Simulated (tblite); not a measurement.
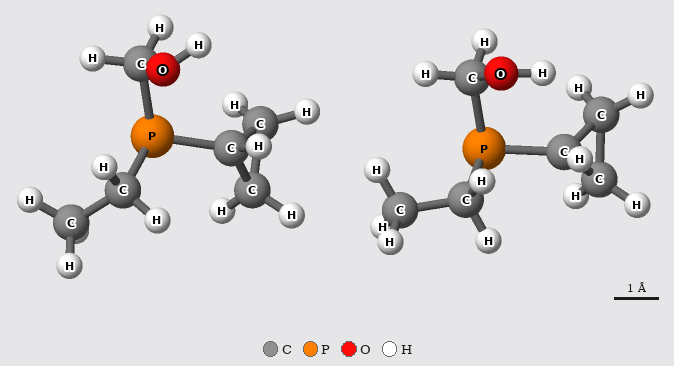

Two geometries of C6H13OP, drawn at one scale. One is the start of a relaxation, the other its converged end. Style: ball-and-stick. Shown at a tilt.

The calculation used GFN2-xTB geometry optimisation, gas phase (tblite 0.8.0). 

Question: Which one is relaxed?

Answer: The right one is the relaxed one. The largest move after the best rigid fit is that of an H atom, 1.02 Å. By element the largest moves are H 1.02 Å, C 0.55 Å, P 0.53 Å, O 0.41 Å. Among the contacts that change: C–C 1.528 → 1.492 Å, C–H 1.107 → 1.080 Å, H–O 0.987 → 0.964 Å, C–H 1.115 → 1.094 Å. Bond angles that change, for instance: C–P–C 111.4° → 97.0°, C–P–C 109.7° → 97.5°, P–C–O 105.9° → 114.7°. Groups turn about C–P by about 45°, C–O by about 45°, C–C by about 25°. The energy falls by 96.9 kJ/mol in 117 geometry steps. The run took 0.91 s on 1 thread of Arm Neoverse V1, with other jobs on the host.
